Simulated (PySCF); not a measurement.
# C2H3AlF2 (SMILES C=[CH][Al]([F])[F]) at 6 levels

Wanted: a comparison of 6 runs (HF/3-21G, HF/def2-SVP, B3LYP/6-31G*, r2SCAN/6-311+G**, CCSD/def2-SVP) of C2H3AlF2. 

Program for the calculation: PySCF 2.14.0.

### Step 1. The structure to begin with

The species is C2H3AlF2 (8 atoms), meant as a singlet with charge 0. As SMILES, `C=[CH][Al]([F])[F]`. Geometry: relaxed at PBE0-D4/def2-TZVP.

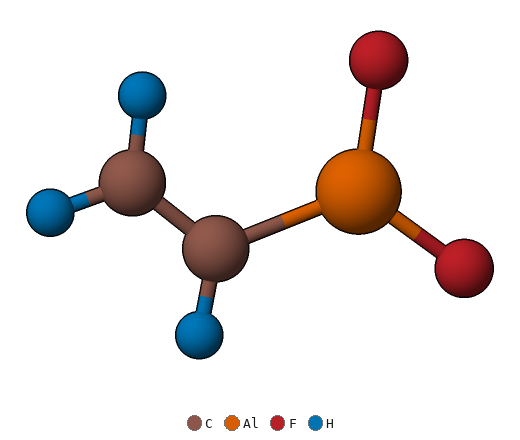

Viewed from a chosen angle; carbon brown, aluminium orange, fluorine red, hydrogen blue.

### Step 2. Energy and forces at HF/3-21G (run 1)

mol.xyz reads:

```xyz
8
C2H3AlF2
C      0.445300     0.001300     1.323800
C     -0.228200    -0.569400     0.322600
Al    -0.280600     0.251400    -1.407900
F     -1.090500    -0.401900    -2.677800
F      0.509600     1.669800    -1.660300
H      0.981300     0.938700     1.198400
H      0.494600    -0.438800     2.317600
H     -0.739400    -1.508200     0.528100
```

calc.py reads:

```python
import pyscf.grad
from pyscf import gto, scf

system = gto.M(
    atom='mol.xyz',
    charge=0,
    verbose=4,
    basis='3-21g',
    max_memory=1860,
)

hf = scf.RHF(system)
hf.conv_tol = 1e-10
hf.kernel()
if not hf.converged:
    hf = hf.newton().run(hf.mo_coeff, hf.mo_occ)

e_final = hf.e_tot
print('Final energy', e_final)
grad = hf.Gradients().kernel()
hf.analyze()
```

Launch:

```sh
$ OMP_NUM_THREADS=1 python calc.py
```

The program printed:

```text
PySCF version 2.14.0

[... 83 lines left out ...]
DFT Exchange-Correlation Energy =      -49.889805274250307
[... 12 lines left out ...]
MO #11  energy= -1.50996732557606  occ= 2
[... 10 lines left out ...]
MO #22  energy= -0.451942397061677 occ= 2
[... 10 lines left out ...]
MO #33  energy= 0.445025181721928  occ= 0
[... 10 lines left out ...]
MO #44  energy= 1.37508317741132   occ= 0
[... 10 lines left out ...]
MO #55  energy= 3.82078011071475   occ= 0
[... 66 lines left out ...]
Dipole moment(X, Y, Z, Debye):  0.27441, -0.88675,  2.54538
```

Wall time 4.2 s (1 thread of Intel Xeon at 2.50GHz (Skylake/Cascade Lake), shared host); peak memory 0.13 GiB.

### Step 3. Energy and gradient at HF/def2-SVP (run 2)

run.py reads:

```python
from pyscf import gto

mol = gto.M(
    atom='''
C      0.445300     0.001300     1.323800
C     -0.228200    -0.569400     0.322600
Al    -0.280600     0.251400    -1.407900
F     -1.090500    -0.401900    -2.677800
F      0.509600     1.669800    -1.660300
H      0.981300     0.938700     1.198400
H      0.494600    -0.438800     2.317600
H     -0.739400    -1.508200     0.528100
''',
    charge=0,
    spin=0,
    basis='def2-svp',
    max_memory=1860,
    verbose=4,
)

mf = mol.RHF()
mf.conv_tol = 1e-10
mf.kernel()
if not mf.converged:
    mf = mf.newton().run(mf.mo_coeff, mf.mo_occ)

energy = mf.e_tot
print(f'total energy: {energy:.8f} hartree')
grad = mf.nuc_grad_method().kernel()
dip = mf.dip_moment()
pop, q = mf.mulliken_pop()
```

Launch:

```sh
$ OMP_NUM_THREADS=1 python run.py
```

The program printed:

```text
PySCF version 2.14.0

[... 64 lines left out ...]
converged SCF energy = -518.120800473736
total energy: -518.12080047 hartree
[... 11 lines left out ...]
Dipole moment(X, Y, Z, Debye):  0.25381, -0.83382,  2.38038
[... 98 lines left out ...]
charge of    7H =      0.06752
```

Run time: 14 s. Hardware: 1 thread of Intel Xeon at 2.50GHz (Skylake/Cascade Lake), shared host; peak memory 0.18 GiB.

### Step 4. Energy and gradient at B3LYP/6-31G(d) (spherical functions) (run 3)

input.py reads:

```python
from pyscf import gto, dft

system = gto.M(
    atom='''
C      0.445300     0.001300     1.323800
C     -0.228200    -0.569400     0.322600
Al    -0.280600     0.251400    -1.407900
F     -1.090500    -0.401900    -2.677800
F      0.509600     1.669800    -1.660300
H      0.981300     0.938700     1.198400
H      0.494600    -0.438800     2.317600
H     -0.739400    -1.508200     0.528100
''',
    verbose=4,
    max_memory=1860,
    basis='6-31g*',
)

mf = dft.RKS(system, xc='b3lyp')
mf.conv_tol = 1e-10
mf.grids.level = 5
mf.kernel()
if not mf.converged:
    mf = mf.newton().run(mf.mo_coeff, mf.mo_occ)

e_tot = mf.e_tot
print('E(%s) = %.9f' % ('B3LYP', e_tot))
grad = mf.nuc_grad_method().kernel()
dip = mf.dip_moment()
pop, q = mf.mulliken_pop()
```

Launch:

```sh
$ OMP_NUM_THREADS=1 python input.py
```

The program printed:

```text
PySCF version 2.14.0

[... 78 lines left out ...]
converged SCF energy = -520.25505007605
[... 13 lines left out ...]
Dipole moment(X, Y, Z, Debye):  0.20525, -0.78514,  2.13675
[... 89 lines left out ...]
charge of    7H =      0.15201
```

Wall time 58 s (1 thread of Intel Xeon at 2.50GHz (Skylake/Cascade Lake), shared host); peak memory 0.79 GiB.

Runs 4 to 5 aren't shown in full; the table further down has their settings and results.

### Step 5. The energy at CCSD/def2-SVP (run 6)

calc.py reads:

```python
# C=[CH][Al]([F])[F]
from pyscf import gto, cc

system = gto.M(
    atom='''
C      0.445300     0.001300     1.323800
C     -0.228200    -0.569400     0.322600
Al    -0.280600     0.251400    -1.407900
F     -1.090500    -0.401900    -2.677800
F      0.509600     1.669800    -1.660300
H      0.981300     0.938700     1.198400
H      0.494600    -0.438800     2.317600
H     -0.739400    -1.508200     0.528100
''',
    basis='def2-svp',
    max_memory=1860,
    verbose=4,
)

calc0 = system.RHF()
calc0.conv_tol = 1e-10
calc0.kernel()
if not calc0.converged:
    calc0 = calc0.newton().run(calc0.mo_coeff, calc0.mo_occ)

mycc = cc.CCSD(calc0, frozen=9)
mycc.kernel()
etot = mycc.e_tot
print(f'total energy: {etot:.8f} hartree')
dip = calc0.dip_moment()
pop, q = calc0.mulliken_pop()
```

Launch:

```sh
$ OMP_NUM_THREADS=1 python calc.py
```

The program printed:

```text
PySCF version 2.14.0

[... 64 lines left out ...]
converged SCF energy = -518.120800473736
[... 12 lines left out ...]
Init t2, MP2 energy = -518.812157103866  E_corr(MP2) -0.691356630129881
[... 11 lines left out ...]
CCSD converged
[... 1 line left out ...]
total energy: -518.84110288 hartree
Dipole moment(X, Y, Z, Debye):  0.25381, -0.83382,  2.38038
[... 98 lines left out ...]
charge of    7H =      0.06752
```

It took 23 s on 1 thread of Intel Xeon at 2.50GHz (Skylake/Cascade Lake), shared host; peak memory 0.48 GiB.

### Step 6. Overview of the runs

```
run                               level  integration grid  Cartesian functions  energy (Eh)  dipole moment (D) of the reference  HOMO energy (eV)  LUMO energy (eV)  wall time
  1                            HF/3-21G                 –                   no  -515.595988                                2.71            -10.91              2.15      4.2 s
  2                         HF/def2-SVP                 –                   no  -518.120800                                2.53            -10.89              2.09       14 s
  3  B3LYP/6-31G* (spherical functions)                 5                   no  -520.255050                                2.29             -7.99             -1.18       58 s
  4  B3LYP/6-31G* (Cartesian functions)                 5                  yes  -520.261434                                2.29             -7.99             -1.18       61 s
  5                    r2SCAN/6-311+G**                 5                   no  -520.194851                                2.55             -7.74             -2.18    2.5 min
  6                       CCSD/def2-SVP                 –                   no  -518.841103                                2.53            -10.89              2.09       23 s
```

### Step 7. Outcome

```
                                          quantity          value
                               run 6: total energy  -518.84110 Eh
       run 6: dipole moment (Hartree–Fock density)         2.53 D
        run 6: HOMO energy (Hartree–Fock orbitals)      -10.89 eV
        run 6: LUMO energy (Hartree–Fock orbitals)        2.09 eV
      run 6: HOMO–LUMO gap (Hartree–Fock orbitals)       12.98 eV
run 6: correlation energy (9 core orbitals frozen)     -720.3 mEh
                              run 6: T1 diagnostic          0.013
```

In words: Over runs 1, 2, 3, 4, 5 the dipole moment (its size) runs from 2.29 D (B3LYP/6-31G*) to 2.71 D (HF/3-21G). The two ends differ in method and basis. Over runs 1, 2, 3, 4, 5 the HOMO–LUMO gap runs from 5.56 eV (r2SCAN/6-311+G**) to 13.06 eV (HF/3-21G). Totals of different functionals can't be ranked against each other. All runs together took 5.1 min, the longest 2.5 min.
